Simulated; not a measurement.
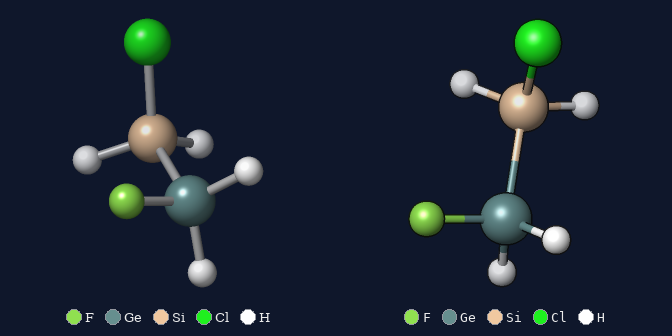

The same structure drawn twice, from different directions.

The computed structure is the end point of a PBE0-D4/def2-TZVP optimisation.

Give the formula.

ClFGeH₄Si, 8 atoms: 1 chlorine, 1 fluorine, 1 germanium, 4 hydrogen and 1 silicon.

What is the point group of this geometry?

C1.

Name some functional groups or characteristic bonds that it holds.

Among them: Si–H bond.

The parts below concern this one geometry. Atoms keep their numbers from picture to picture.

Geometry

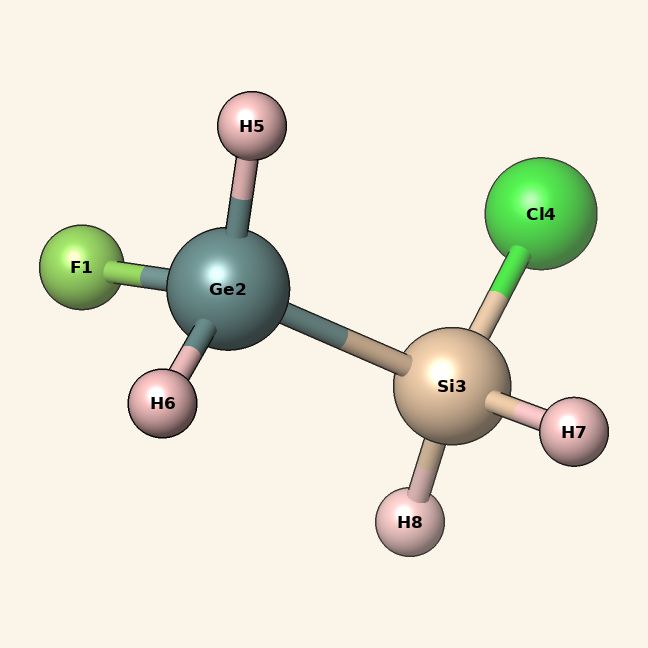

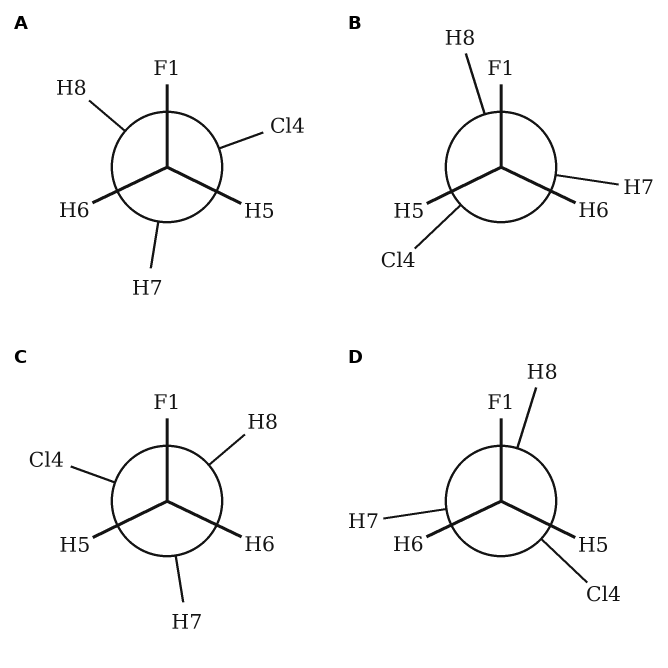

Depth is shown by fading: the farther an atom, the more it takes the colour of the background. Bonds that would overlap in a projection are set slightly apart.

Which Newman projection shows the view along Ge2–Si3, with Ge2 in front?

A. The torsion angle F1–Ge2–Si3–Cl4 is 70°, synclinal (gauche).

Vibrations

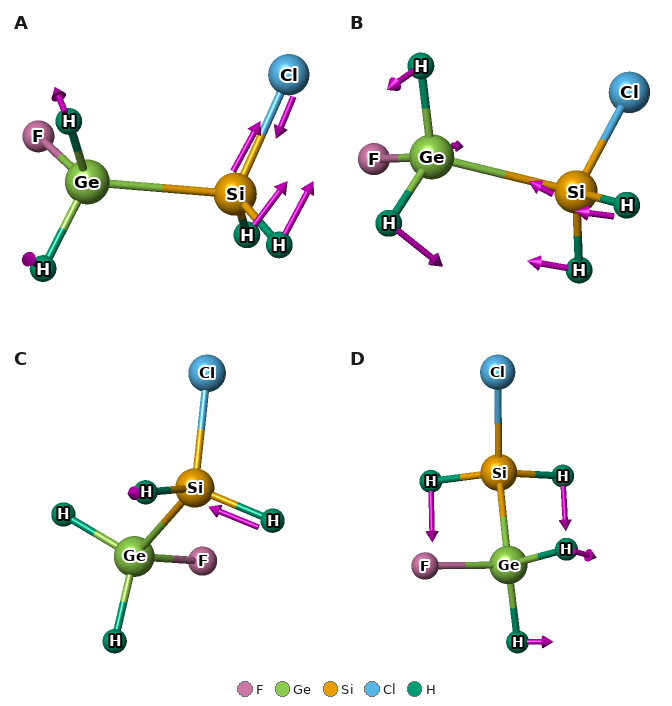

4 normal modes of one molecule or complex, as arrows. Harmonic vibrations computed with RKS PBE0-D4/def2-TZVP at a stationary point of the same level.

Match the panels to the wavenumbers 337 cm⁻¹, 556 cm⁻¹, 813 cm⁻¹, 2247 cm⁻¹.

A: 556 cm⁻¹, Cl–Si stretching
B: 337 cm⁻¹
C: 2247 cm⁻¹, Si–H stretching
D: 813 cm⁻¹, angle bending

Charges

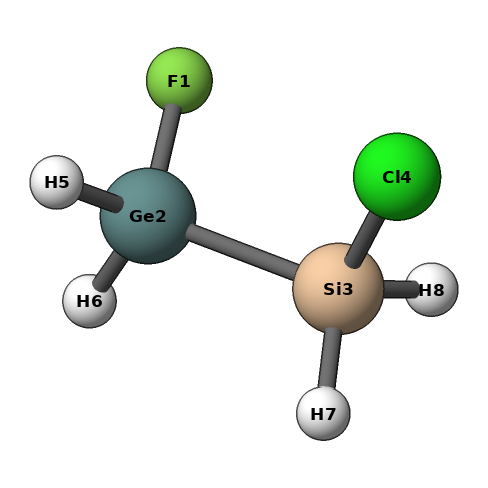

The questions are on Mulliken charges. Level of theory: RKS r2SCAN-D4/def2-TZVPP.

Give the Mulliken charges atom by atom.

```json
{"atom": "F1", "value (e)": "−0.39"}
{"atom": "Ge2", "value (e)": "0.45"}
{"atom": "Si3", "value (e)": "0.33"}
{"atom": "Cl4", "value (e)": "−0.24"}
{"atom": "H5", "value (e)": "−0.02"}
{"atom": "H6", "value (e)": "−0.02"}
{"atom": "H7", "value (e)": "−0.06"}
{"atom": "H8", "value (e)": "−0.05"}
```

Levels of theory compared

Program: an electronic-structure code.

Tabulate HOMO energy (eV), HOMO–LUMO gap (eV) at these levels: BHLYP-D4/def2-TZVPP; HSE06 (plane-wave form)-D4/def2-TZVPP; PBE-D4/def2-TZVPP; PBE0-D4/def2-QZVPP; PBE0-D4/def2-TZVPP; r2SCAN-D4/def2-TZVPP; r2SCANh-D4/def2-TZVPP; revPBE-D4/def2-TZVPP; ωB97M-V/def2-QZVPP.

```csv
level,HOMO energy (eV),HOMO–LUMO gap (eV)
BHLYP-D4/def2-TZVPP,−9.45,9.42
HSE06 (plane-wave form)-D4/def2-TZVPP,−7.93,6.61
PBE-D4/def2-TZVPP,−7.09,5.30
PBE0-D4/def2-QZVPP,−8.35,7.29
PBE0-D4/def2-TZVPP,−8.32,7.38
r2SCAN-D4/def2-TZVPP,−7.41,5.87
r2SCANh-D4/def2-TZVPP,−7.85,6.61
revPBE-D4/def2-TZVPP,−7.05,5.38
ωB97M-V/def2-QZVPP,−10.40,11.07
```

Mulliken values depend strongly on the basis set and can even reverse the polarity of a bond.

Time and hardware: 11 timed runs behind this (inputs of 8 atoms) took 1.6 to 72 s of wall time each (median 3.9 s), on 4 threads of Arm Neoverse V2 (where recorded). For example: revPBE-D4/def2-TZVPP single point, 1.6 s; BHLYP-D4/def2-TZVPP single point, 2.4 s; r2SCANh-D4/def2-TZVPP single point, 3.9 s; r2SCAN-D4/def2-TZVPP single point, 4.2 s; wB97M-V/def2-QZVPP single point, 14 s; PBE0-D4/def2-TZVP vibrational analysis, 72 s. This isn't a like-for-like benchmark. Some hosts were shared with other jobs. The program was a development build.
